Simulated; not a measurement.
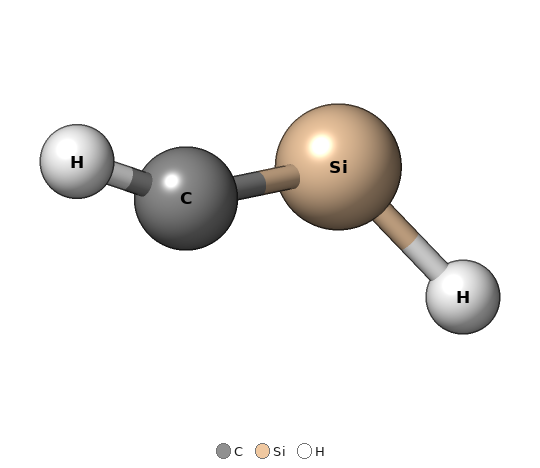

Ball-and-stick drawing of a structure. Every bond is drawn as one stick, whatever its order.

Computed geometry: PBE0-D4/def2-TZVP optimisation. No frequency run is at hand to confirm it as a minimum.

Question: What is the molecular formula?

Answer: CH2Si, 4 atoms: 1 carbon, 2 hydrogen and 1 silicon.

Question: Give the symmetry (Schoenflies symbol).

Answer: Cs.

More results for the same structure follow; atom numbers are the same in all pictures, views and colours differ.

## Electronic properties

No frequency run is at hand to confirm it as a minimum. Method: RKS PBE0-D4/def2-TZVPP.

Predict the main results.

- HOMO energy (Kohn–Sham orbital): −6.88 eV
- LUMO energy (Kohn–Sham orbital): −3.07 eV
- HOMO–LUMO gap: 3.80 eV

## Dipole moment

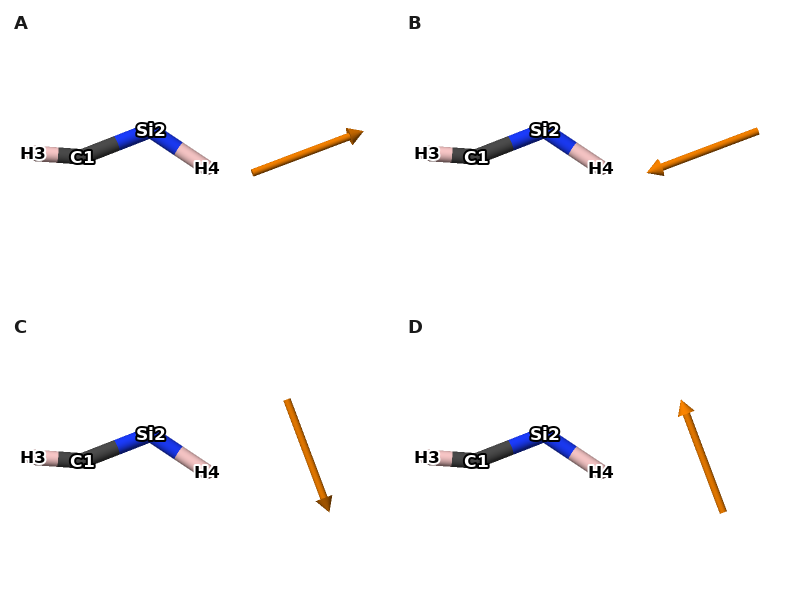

The same molecule four times, each with an arrow. No frequency run is at hand to confirm it as a minimum. Properties computed with RKS PBE0-D4/def2-TZVP.

Question: Which arrow points along the dipole moment, from the negative to the positive end?

Answer: A. The dipole moment is 1.02 D; it points from the side of H3 to the side of H4 (the outermost atoms at the two ends).

## Charges

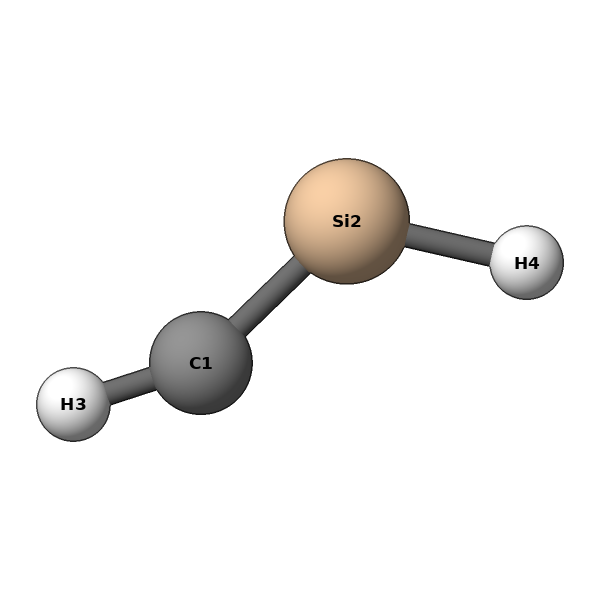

The questions are on Mulliken charges. No frequency run is at hand to confirm it as a minimum. Level of theory: RKS PBE0-D4/def2-TZVP.

Give the Mulliken charges atom by atom.

```json
{"atom": "C1", "value (e)": "−0.28"}
{"atom": "Si2", "value (e)": "0.04"}
{"atom": "H3", "value (e)": "0.18"}
{"atom": "H4", "value (e)": "0.06"}
```

Mulliken values depend strongly on the basis set and can even reverse the polarity of a bond.

Wall-clock times with 4 atoms in the input: PBE0-D4/def2-TZVPP, 0.55 s; PBE0-D4/def2-TZVP, 3.5 s. They ran on 2 threads of Arm Neoverse V2. Launch command: `dft run in.yaml --threads 2 --pin off --events-out ev --progress --plain --max-ram 4352MiB`. The times give a sense of scale, and aren't a controlled comparison. The hosts were shared with other jobs. The program was a development build.
